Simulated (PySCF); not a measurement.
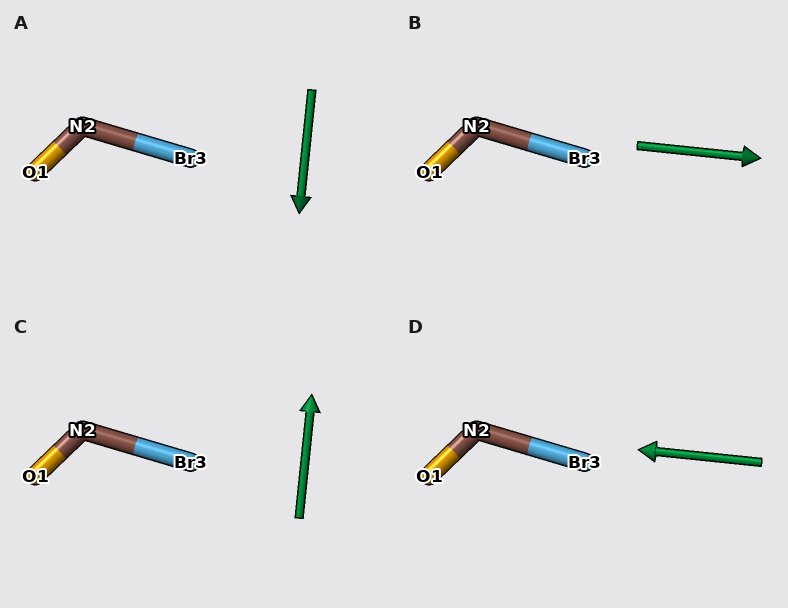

The same molecule four times, each with an arrow. Computed geometry: GFN2-xTB optimisation. No frequency run is at hand to confirm it as a minimum. Level of theory: B3LYP/pcJ-1 (pcSseg-1 on Br), gas phase (PySCF 2.14.0).

### Which arrow points along the dipole moment, from the negative to the positive end?

D. The dipole moment is 0.56 D; it points from the side of Br3 to the side of O1 (the outermost atoms at the two ends).

The geometry is semi-empirical. Around Br such bond lengths and angles can be off by a tenth of an ångström or more and by several degrees, and values that hang on the shape move with them.

Run time: the PySCF run behind this (3 atoms in its input) took 3.7 s of wall time on one thread (processor not recorded).
